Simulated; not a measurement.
# H2 (singlet): inputs that go wrong

1 input is run for H2 (singlet) as typed; the log has to tell whether the result can be used and what must change.

The runs use an electronic-structure code, Gaussian basis; the settings change from run to run.

## Step 1: The system

The geometry is an MP2(full)/6-31G* stationary point (not a proven minimum).

2 atoms, charge 0, spin multiplicity 1.

Atoms are counted from 1 here; the program's logs count them from 0.

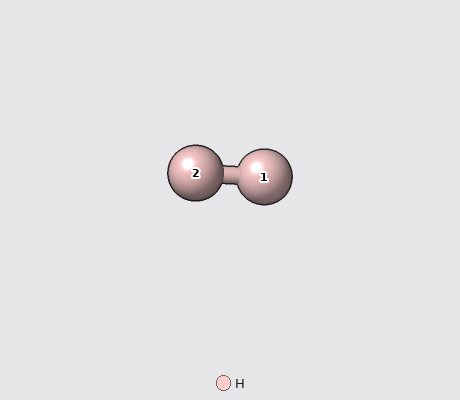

The structure; hydrogen pink; atoms are numbered from 1 in the order of the file.

## Step 2: Attempt 1

Input file in.yaml:

```yaml
crystal:
  periodic: [false, false, false]
  atoms:
    - {symbol: H, position_ang: [0.000000, 0.000000, 0.000000]}
    - {symbol: H, position_ang: [0.000000, 0.000000, 0.737166]}
basis:
  gaussian: {orbitals: x2c-TZVPPall}
magnetization: {spin_polarized: false}
correlation: {method: fic_mrcisd_q, electrons: all}
```

On the command line:

```console
> dft run in.yaml --threads 1 --pin off --events-out ev --progress --plain --max-ram 2393MiB
```

What it wrote:

```text
Error: this correlation method needs an active space: name one as the reference
```

Wall time 0.03 s (1 thread of Intel Xeon 6975P-C, shared host).

Diagnosis: The run was refused. This method needs an active space and has none. To mend it, add an active_space block.

## Step 3: How the runs ended

| attempt | level | ended | cause | time |
| --- | --- | --- | --- | --- |
| 1 | 'fic_mrcisd_q'/x2c-TZVPPall | refused | this method needs an active space and has none | 0.03 s |

1 refused.
